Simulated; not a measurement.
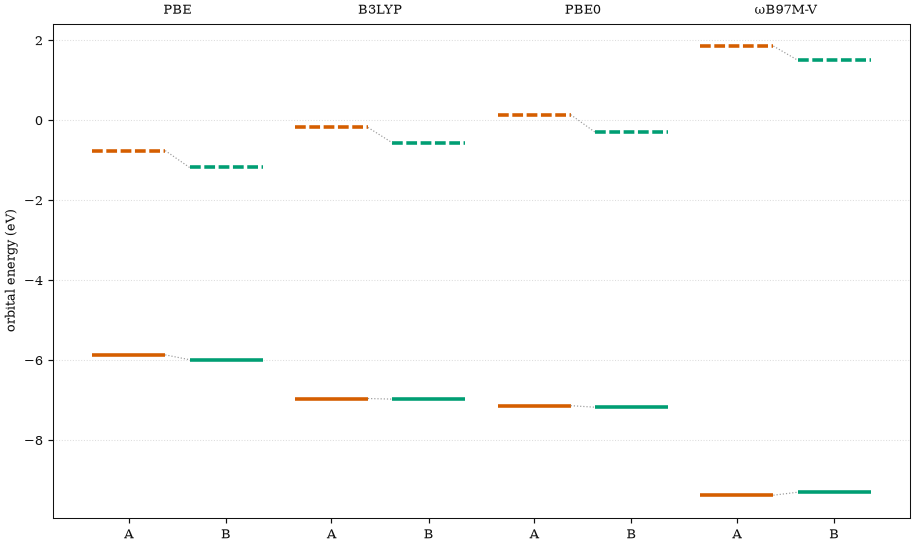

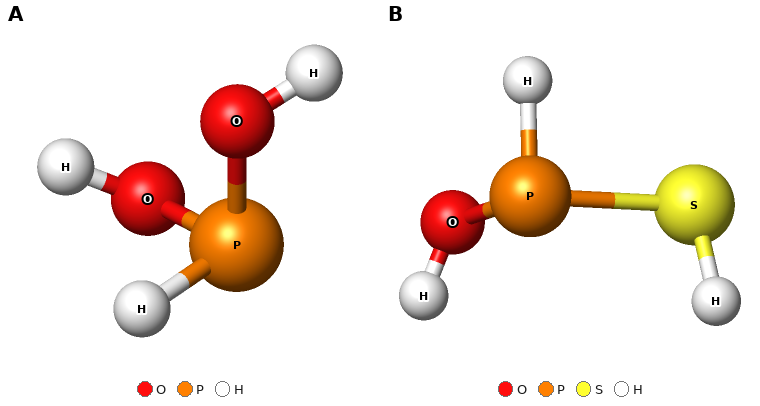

One change: A, PH₃O₂ (SMILES OPO, trivalent P–OH tautomer), becomes B, PH₃SO (SMILES OPS, trivalent P–OH tautomer). OH on P is replaced by SH. HOMO (solid) and LUMO (dashed) computed in def2-TZVPP at PBE0-D4/def2-TZVP geometries, both minima by their frequencies, gas phase. Empty levels above zero depend strongly on the basis.

**What does the change do to HOMO and LUMO?**

PBE: the HOMO falls by 0.12 eV, the LUMO falls by 0.42 eV, and the separation goes from 5.11 to 4.81 eV. B3LYP: the HOMO hardly moves, the LUMO falls by 0.38 eV, and the separation goes from 6.78 to 6.41 eV. PBE0: the HOMO falls by 0.04 eV, the LUMO falls by 0.44 eV, and the separation goes from 7.28 to 6.88 eV. ωB97M-V: the HOMO rises by 0.08 eV, the LUMO falls by 0.35 eV, and the separation goes from 11.23 to 10.80 eV.

**Do the functionals agree on the effect?**

Not on every direction; the HOMO shift lies between −0.12 and 0.08 eV and the LUMO shift between −0.44 and −0.35 eV, while the separations themselves differ by up to 6.1 eV between functionals.
